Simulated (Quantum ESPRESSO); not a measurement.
# Carriers in Si7Ge (alloy, x = 0.125, one random ordering in a cell of 16 atoms, cell built by hand), part 4 of 7

Aim: where do the bands of Si7Ge (alloy, x = 0.125, one random ordering in a cell of 16 atoms, cell built by hand) have their extrema, how heavy are electrons and holes, and what Seebeck coefficient follows?

Quantum ESPRESSO 7.5; DFT PBEsol, scalar-relativistic, plane waves, GBRV ultrasoft pseudopotentials.

So far, gap on the ground-state mesh (eV): step 2 (a first look on a coarse mesh) 0.485; step 3 (relaxation) 0.405. The relaxed cell has a = 7.718, c = 18.904 Å (conventional setting).

The structure was built from a prototype and need not be the compound's stable phase.

## Step 6: Bands along a path

The levels are followed along a path through the zone.

A path through the symmetry points, for the eye.

Contents of bands.in:

```
 &control
  verbosity = 'high'
    calculation='bands',
    prefix='x',
    outdir='./tmp',
    pseudo_dir='./pseudo',
 /
 &system
  nbnd = 64
    ibrav=0,
    nat=16,
    ntyp=2,
    ecutwfc=45.0,
    ecutrho=270.0,
    occupations='fixed',
 /
 &electrons
  diago_full_acc = .true.
  diago_thr_init = 1.0d-9
    conv_thr=1.0d-12,
    mixing_beta=0.7,
    electron_maxstep=100,
 /
ATOMIC_SPECIES
 Si     28.0850  Si.upf
 Ge     72.6300  Ge.upf
CELL_PARAMETERS angstrom
     3.858926212    2.227952254    6.301354678
    -3.858926212    2.227952254    6.301354678
     0.000000000   -4.455904008    6.301354855
ATOMIC_POSITIONS crystal
 Si     0.686162923   0.686162923   0.191538484
 Si     0.686145910   0.686145910   0.686145910
 Si     0.191538484   0.686162923   0.686162923
 Si     0.187553393   0.687329960   0.187553393
 Si     0.686162923   0.191538484   0.686162923
 Si     0.687329960   0.187553393   0.187553393
 Ge     0.187548514   0.187548514   0.187548514
 Si     0.187553393   0.187553393   0.687329960
 Ge     0.812451486   0.812451486   0.812451486
 Si     0.812446607   0.812446607   0.312670040
 Si     0.313837077   0.808461516   0.313837077
 Si     0.312670040   0.812446607   0.812446607
 Si     0.808461516   0.313837077   0.313837077
 Si     0.812446607   0.312670040   0.812446607
 Si     0.313837077   0.313837077   0.808461516
 Si     0.313854090   0.313854090   0.313854090
K_POINTS crystal
 59
   0.000000000  0.000000000  0.000000000 1
   0.062500000  0.062500000  0.062500000 1
   0.125000000  0.125000000  0.125000000 1
   0.187500000  0.187500000  0.187500000 1
   0.250000000  0.250000000  0.250000000 1
   0.312500000  0.312500000  0.312500000 1
   0.375000000  0.375000000  0.375000000 1
   0.437500000  0.437500000  0.437500000 1
      [... 51 more points cut here ...]
```

On the command line:

```
> OMP_NUM_THREADS=1 mpirun -n 4 pw.x -nk 4 -in bands.in > bands.out
```

Output:

```text
[banners, grids, parts of the stress and lines that vanish by symmetry left out]
[banner, memory and clock lines left out]
Program PWSCF v.7.5

     Atomic positions and unit cell read from directory:
     ./tmp/x.save/

     Message from routine setup:
     using ibrav=0 with symmetry is DISCOURAGED, use correct ibrav instead

     G-vector sticks info

     bravais-lattice index     =            0
     lattice parameter (alat)  =      14.5842  a.u.
     unit-cell volume          =    2193.5832 (a.u.)^3
     number of atoms/cell      =           16
     number of atomic types    =            2
     number of electrons       =        84.00
     number of Kohn-Sham states=           64
     kinetic-energy cutoff     =      45.0000  Ry
     charge density cutoff     =     270.0000  Ry
     Exchange-correlation= SLA  PW   PSX  PSC
                           (   1   4  10   8   0   0   0)

     celldm(1)=  14.584249  celldm(2)=   0.000000  celldm(3)=   0.000000
     celldm(4)=   0.000000  celldm(5)=   0.000000  celldm(6)=   0.000000

     crystal axes: (cart. coord. in units of alat)
               a(1) = (   0.500013   0.288683   0.816486 )
               a(2) = (  -0.500013   0.288683   0.816486 )
               a(3) = (   0.000000  -0.577365   0.816486 )

     reciprocal axes: (cart. coord. in units 2 pi/alat)
               b(1) = (  0.999974  0.577335  0.408254 )
               b(2) = ( -0.999974  0.577335  0.408254 )
               b(3) = (  0.000000 -1.154671  0.408254 )

     PseudoPot. # 1 for Si read from file:
     ./pseudo/Si.upf
     Pseudo is Ultrasoft + core correction, Zval =  4.0
     Using radial grid of  899 points,  6 beta functions with:
                l(1) =   0
                l(2) =   0
                l(3) =   1
                l(4) =   1
                l(5) =   2
                l(6) =   2
     Q(r) pseudized with  8 coefficients,  rinner =    0.900   0.900   0.900
                                                       0.900   0.900

     PseudoPot. # 2 for Ge read from file:
     ./pseudo/Ge.upf
     Pseudo is Ultrasoft + core correction, Zval = 14.0
     Using radial grid of  873 points,  6 beta functions with:
                l(1) =   0
                l(2) =   0
                l(3) =   1
                l(4) =   1
                l(5) =   2
                l(6) =   2
     Q(r) pseudized with  8 coefficients,  rinner =    1.400   1.400   1.400
                                                       1.400   1.400

     atomic species   valence    mass     pseudopotential
     Si                4.00    28.08500     Si( 1.00)
     Ge               14.00    72.63000     Ge( 1.00)

     12 Sym. Ops., with inversion, found

   Cartesian axes

     site n.     atom                  positions (alat units)
         1        Si     tau(   1) = (  -0.0000000   0.2855790   1.2768733  )
         2        Si     tau(   2) = (  -0.0000000   0.0000000   1.6806856  )
         3        Si     tau(   3) = (  -0.2473186  -0.1427894   1.2768733  )
         4        Si     tau(   4) = (  -0.2498948   0.1442768   0.8674647  )
         5        Si     tau(   5) = (   0.2473186  -0.1427894   1.2768733  )
         6        Si     tau(   6) = (   0.2498948   0.1442768   0.8674647  )
         7        Ge     tau(   7) = (  -0.0000000   0.0000000   0.4593922  )
         8        Si     tau(   8) = (   0.0000000  -0.2885536   0.8674647  )
         9        Ge     tau(   9) = (  -0.0000000   0.0000001   1.9900657  )
        10        Si     tau(  10) = (  -0.0000000   0.2885537   1.5819932  )
        11        Si     tau(  11) = (  -0.2473186   0.1427895   1.1725846  )
        12        Si     tau(  12) = (  -0.2498948  -0.1442768   1.5819932  )
        13        Si     tau(  13) = (   0.2473186   0.1427895   1.1725846  )
        14        Si     tau(  14) = (   0.2498948  -0.1442768   1.5819932  )
        15        Si     tau(  15) = (  -0.0000000  -0.2855789   1.1725847  )
        16        Si     tau(  16) = (  -0.0000000   0.0000000   0.7687724  )

   Crystallographic axes

     site n.     atom                  positions (cryst. coord.)
[...]
7        Ge     tau(   7) = (  0.1875485  0.1875485  0.1875485  )
[...]
9        Ge     tau(   9) = (  0.8124515  0.8124515  0.8124515  )
        10        Si     tau(  10) = (  0.8124466  0.8124466  0.3126700  )
        11        Si     tau(  11) = (  0.3138371  0.8084615  0.3138371  )
        12        Si     tau(  12) = (  0.3126700  0.8124466  0.8124466  )
        13        Si     tau(  13) = (  0.8084615  0.3138371  0.3138371  )
        14        Si     tau(  14) = (  0.8124466  0.3126700  0.8124466  )
        15        Si     tau(  15) = (  0.3138371  0.3138371  0.8084615  )
        16        Si     tau(  16) = (  0.3138541  0.3138541  0.3138541  )

     number of k points=    59
                       cart. coord. in units 2pi/alat
        k(    1) = (   0.0000000   0.0000000   0.0000000), wk =   0.0338983
        k(    2) = (   0.0000000   0.0000000   0.0765475), wk =   0.0338983
        k(    3) = (   0.0000000   0.0000000   0.1530951), wk =   0.0338983
        [... further k-points left out ...]
        [...]

                       cryst. coord.
        k(    1) = (   0.0000000   0.0000000   0.0000000), wk =   0.0338983
        k(    2) = (   0.0625000   0.0625000   0.0625000), wk =   0.0338983
        k(    3) = (   0.1250000   0.1250000   0.1250000), wk =   0.0338983
        [... further k-points left out ...]
        [...]

     Dense  grid:   164193 G-vectors     FFT dimensions: (  80,  80,  80)

     Smooth grid:    89385 G-vectors     FFT dimensions: (  64,  64,  64)

     Dynamical RAM for                 wfc:      10.92 MB

     Dynamical RAM for     wfc (w. buffer):      10.92 MB

     Dynamical RAM for           str. fact:       5.01 MB

     Dynamical RAM for           local pot:       0.00 MB

     Dynamical RAM for          nlocal pot:      49.14 MB

     Dynamical RAM for                qrad:       2.64 MB

     Dynamical RAM for          rho,v,vnew:      19.23 MB

     Dynamical RAM for           G-vectors:      10.08 MB

     Dynamical RAM for          h,s,v(r/c):       0.75 MB

     Dynamical RAM for          <psi|beta>:       0.28 MB

     Dynamical RAM for                 psi:      21.84 MB

     Dynamical RAM for                hpsi:      21.84 MB

     Dynamical RAM for                spsi:      21.84 MB

     Dynamical RAM for      wfcinit/wfcrot:      21.93 MB

     Dynamical RAM for           addusdens:     127.15 MB

     The potential is recalculated from file :
     ./tmp/x.save/charge-density

     Starting wfcs are   74 randomized atomic wfcs

     Band Structure Calculation
     Davidson diagonalization with overlap

     Computing kpt #:     1  of    15 on this pool

     Computing kpt #:     2  of    15 on this pool

     Computing kpt #:     3  of    15 on this pool

     Computing kpt #:     4  of    15 on this pool

     Computing kpt #:     5  of    15 on this pool

     Computing kpt #:     6  of    15 on this pool

     Computing kpt #:     7  of    15 on this pool

     Computing kpt #:     8  of    15 on this pool

     Computing kpt #:     9  of    15 on this pool

     Computing kpt #:    10  of    15 on this pool

     Computing kpt #:    11  of    15 on this pool

     Computing kpt #:    12  of    15 on this pool

     Computing kpt #:    13  of    15 on this pool

     Computing kpt #:    14  of    15 on this pool

     Computing kpt #:    15  of    15 on this pool

     ethr =  1.00E-09,  avg # of iterations = 45.5

     End of band structure calculation

          k = 0.0000 0.0000 0.0000 ( 11191 PWs)   bands (ev):

   -17.6985 -17.6983 -17.6983 -17.6979 -17.6977 -17.6977 -17.6722 -17.6722
   -17.6718 -17.6718  -5.6510  -3.5850  -3.3364  -3.2113  -3.2113  -1.7298
    -1.6736  -1.4101  -1.4101  -1.4087  -1.4087  -0.7137  -0.5988  -0.5452
    -0.5452   3.5330   3.5441   3.5441   3.5673   3.5673   3.5808   5.1443
     5.1443   5.1782   5.2249   5.2249   5.2871   5.2871   5.3557   6.4606
     6.4629   6.4629   6.8675   6.8863   7.1422   7.1422   7.1506   7.1506
     7.6125   7.7997   7.9053   7.9053   8.9782   8.9782   8.9956   9.3605
     9.6413   9.7251   9.7251   9.8016   9.8016   9.8084   9.9673   9.9673

          k = 0.0000 0.0000 0.0765 ( 11146 PWs)   bands (ev):

   -17.6985 -17.6982 -17.6982 -17.6979 -17.6977 -17.6977 -17.6722 -17.6722
   -17.6718 -17.6718  -5.6384  -3.5821  -3.3868  -3.2062  -3.2062  -1.9352
    -1.6445  -1.6445  -1.4591  -1.1636  -1.1636  -0.6993  -0.5301  -0.5301
    -0.5208   3.4908   3.4908   3.5228   3.5437   3.5784   3.5784   5.0541
     5.0541   5.1514   5.2317   5.2317   5.2320   5.2512   5.2512   6.2992
     6.4408   6.4408   6.8675   7.0068   7.1273   7.1273   7.2702   7.2702
[...]
[... levels at further k-points left out ...]

     [... levels at further points cut ...]
          k = 0.0000 0.0000 0.0000 ( 11191 PWs)   bands (ev):

[...]
-17.6718 -17.6718  -5.6510  -3.5850  -3.3364  -3.2113  -3.2113  -1.7298
    -1.6736  -1.4101  -1.4101  -1.4087  -1.4087  -0.7137  -0.5988  -0.5452
    -0.5452   3.5330   3.5441   3.5441   3.5673   3.5673   3.5808   5.1443
     5.1443   5.1782   5.2249   5.2249   5.2871   5.2871   5.3557   6.4606
     6.4629   6.4629   6.8675   6.8863   7.1422   7.1422   7.1506   7.1506
     7.6125   7.7997   7.9053   7.9053   8.9782   8.9782   8.9956   9.3605
     9.6413   9.7251   9.7251   9.8016   9.8016   9.8084   9.9673   9.9673

     XML data file, pseudopotentials, collected wavefunctions
```

It took 4.1 min on 4 MPI ranks of Arm Neoverse V2, shared host; peak memory 0.22 GiB.

Electronic bands along the path, in eV, zero at the Fermi or highest occupied level of the dense run; v1 is the highest filled band, c1 the lowest empty one:

```
     point     v4     v3     v2     v1    c1    c2    c3    c4
         Γ  -1.11   0.00   0.00   0.00  0.41  0.42  0.68  0.68
         T  -0.86  -0.86  -0.71  -0.71  1.24  1.31  1.34  1.34
        H2  -1.52  -1.47  -1.45  -1.41  2.29  2.29  2.36  2.46
jump to H0  -1.52  -1.47  -1.45  -1.41  2.29  2.29  2.36  2.46
         L  -0.78  -0.78  -0.78  -0.78  1.28  1.29  1.47  1.47
         Γ  -1.11   0.00   0.00   0.00  0.41  0.42  0.68  0.68
        S0  -1.96  -1.90  -1.78  -0.75  1.54  1.66  1.71  2.80
jump to S2  -1.96  -1.90  -1.78  -0.75  1.54  1.66  1.71  2.80
         F  -1.44  -1.35  -1.33  -1.29  0.96  1.08  2.25  2.29
         Γ  -1.11   0.00   0.00   0.00  0.41  0.42  0.68  0.68
```

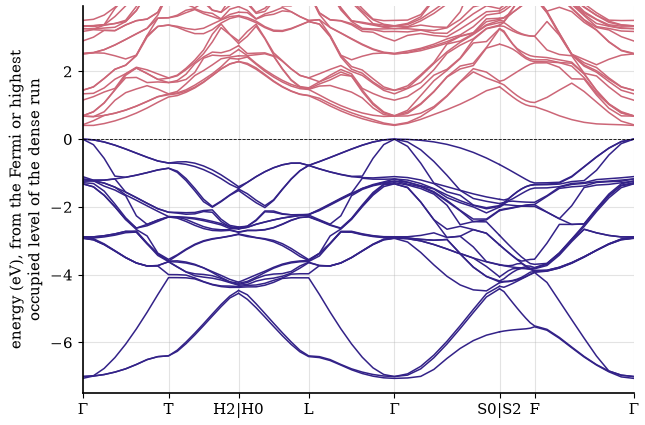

Electronic bands along the path; lines of filled and empty bands in two colours.

The path shows a direct gap of 0.41 eV (valence top at Γ, conduction bottom at Γ).

(Continued in part 5 of 7.)

[Launcher and loader lines and one remark on files are left out of these logs.]

[Logs are printed without paths, hosts, clocks, repeated set-up lines and the standing remarks that a program may print on its own settings, such as how far it seeks lower states.]

[Hosts, paths, dates, database ids (printed as entryN), source tags and the programs' standing remarks are cut or masked in the printed files.]
